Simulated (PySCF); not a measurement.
## Electronic structure of CNO₃W (charge −1) in real space

```yaml
atoms:
  - { symbol: W, position_ang: [0.1094, -0.1094, 0.1094] }
  - { symbol: O, position_ang: [1.1106, 0.9386, 1.1106] }
  - { symbol: O, position_ang: [-0.9386, -1.1106, 1.1106] }
  - { symbol: O, position_ang: [1.1106, -1.1106, -0.9386] }
  - { symbol: C, position_ang: [-1.1364, 1.1364, -1.1364] }
  - { symbol: N, position_ang: [-1.8165, 1.8165, -1.8165] }
```

Core potentials replace the inner electrons of W.

All numbers below come from RKS PBE, W def2-SVP with ECP60, O def2-SVP, C def2-SVP, N def2-SVP; non-relativistic Hamiltonian with scalar-relativistic core potentials where named; density fitting (PySCF).

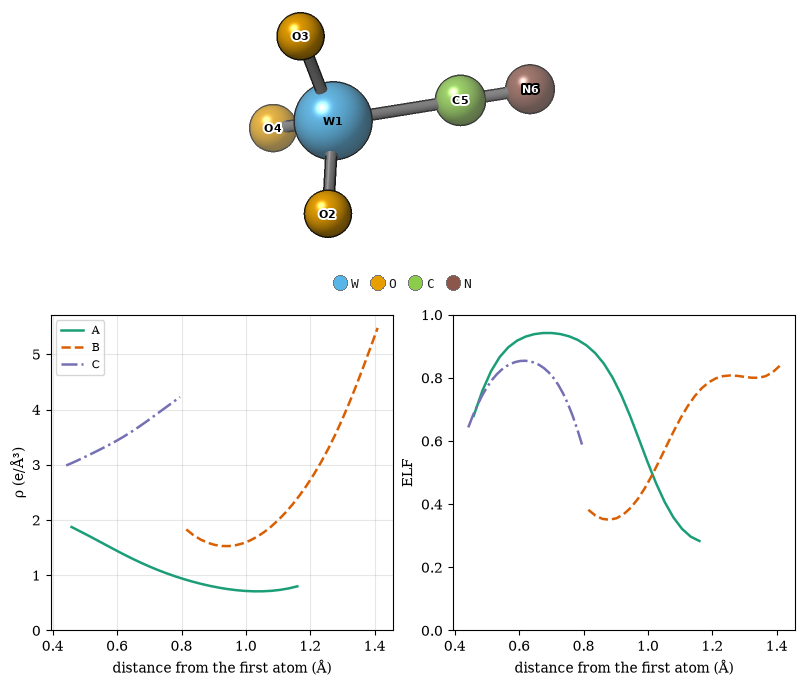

Figure 1. Electron density and ELF along straight lines between neighbouring atoms. The curves leave out the atomic cores. The structure is drawn too.

**Which curve belongs to which contact (C–N, C–W and W–O)? The first atom named is at distance zero.**

Curve A: C–W (2.16 Å): the density is about 0.72 e/Å³ at the midpoint; the ELF peaks at about 0.95 in the valence shell of C, 0.7 Å from its nucleus, and is about 0.35 at the midpoint. Curve B: W–O (1.76 Å): the density is about 1.6 e/Å³ at the midpoint; the ELF peaks at about 0.80 in the valence shell of O, 0.5 Å from its nucleus, and drops to about 0.35 between the two atoms. Curve C: C–N (1.18 Å): ρ at the midpoint is about 3.4 e/Å³; the ELF peaks at about 0.85 between the atoms (a multiple bond).

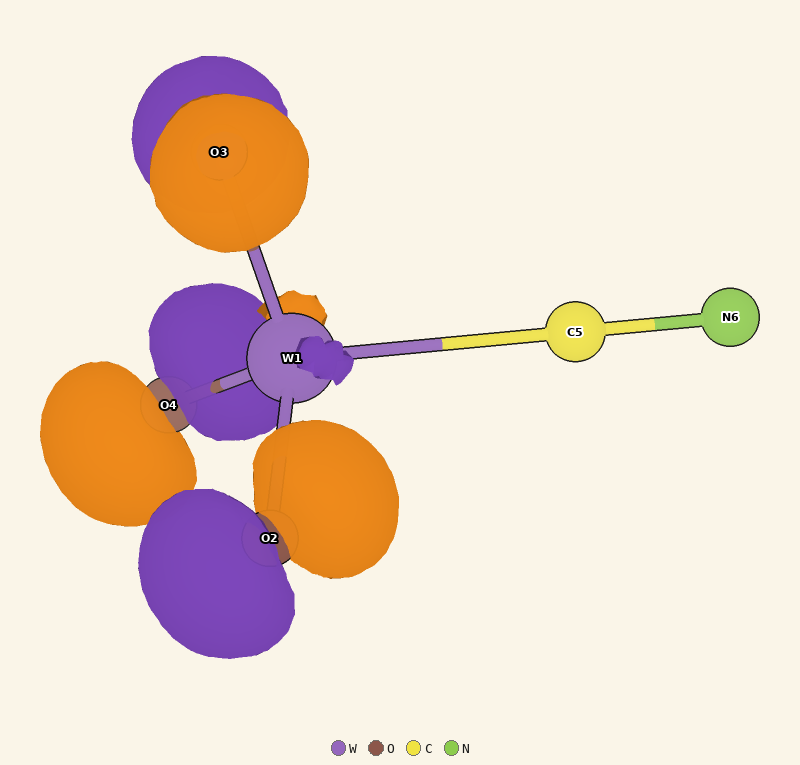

Figure 2. The HOMO−1 at ±0.2 Å⁻³ᐟ² (orange and purple are the two phases), seen at a tilt.

**What is the character of this orbital?**

By Hirshfeld shares it lies mainly on O2 (about 30 %), O3 (about 30 %), O4 (about 30 %) and W1 (about 10 %); largely a combination of lone pairs on O2, O3 and O4. It is one of a degenerate set, so its orientation is arbitrary. Its energy is −2.29 eV.

The PySCF run behind this (6 atoms in its input) took 37 s on 2 threads of Intel Xeon at 2.7 GHz. The host was shared, so the time is rough.
